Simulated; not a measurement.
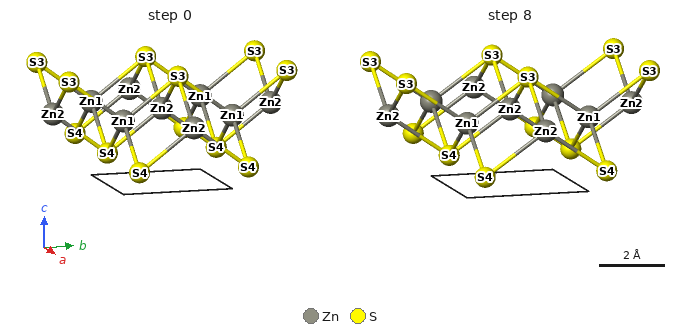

The structure of a slab of composition ZnS (coarse preliminary run) before (left) and after (right) a relaxation, at one scale.

A ball-and-stick model of the cell of the calculation, outlined in the plane, without the vacuum, seen slightly off an axis.

The calculation used an electronic-structure code, DFT PBE+D3(BJ), scalar-relativistic, plane waves, PAW.

The input:
```yaml
crystal:
  lattice:
    - [3.5344, 0.0, 0.0]
    - [0.0, 3.5344, 0.0]
    - [0.0, 0.0, 30.0]
  atoms:
    - { symbol: Zn, position: [0.0, 0.0, 0.5] }
    - { symbol: Zn, position: [0.5, 0.5, 0.5] }
    - { symbol: S, position: [0.0, 0.5, 0.54418] }
    - { symbol: S, position: [0.5, 0.0, 0.45582] }
  periodic: [true, true, false]
basis:
  ecutwfc: 420
kpoints:
  mp_grid: { grid: [6, 6, 1] }
hamiltonian:
  xc: pbe
  dispersion: d3bj
scf:
  occupations: { method: gaussian, width: 0.1 }
output:
  forces: true
  stress: true
  eigenvalues: true
relax:
  adjacent_minimum: "off"
  f_tol: 0.05
  max_steps: 80
  cell: { stress_2d_tol: 0.02 }
```

Command:
```bash
dft run input.yaml --threads 2 --pin off --max-ram 5120MiB --backend cpu --events-out ev --progress --plain --runs-dir out
```

Summarise the run.

Answer. The largest moves, 0.035 Å, are those of S3 and S4. S3 goes along the normal (+c). Zn stays in place. In the plane the drawn cell goes a 3.534 → 3.946 Å (+11.6 %), b 3.534 → 3.946 Å (+11.6 %). Some distances before and after: Zn1–S3 2.209 → 2.396 Å. Among the angles between lasting bonds that change: S3–Zn1–S3 106.3° → 110.8°, Zn1–S3–Zn1 106.3° → 110.8°, S3–Zn1–S4 111.1° → 108.8°. Over 6 accepted moves (8 points after the start) the energy falls by 1.460 eV per cell of the calculation. Largest force component: 3.6 eV/Å at the start, under 0.0001 eV/Å at the end. The SCF was repeated twice at an unchanged geometry on a basis and grid sized afresh for the cell, which shifted the energy by 15.5 meV per cell of the calculation at most.

Run time: a run of the PBE+D3(BJ) cell relaxation behind this (4 atoms in its input) took 33 s on 2 threads of Arm Neoverse V2, with a peak memory of 0.65 GiB. The host was shared with other jobs. The program was a development build.
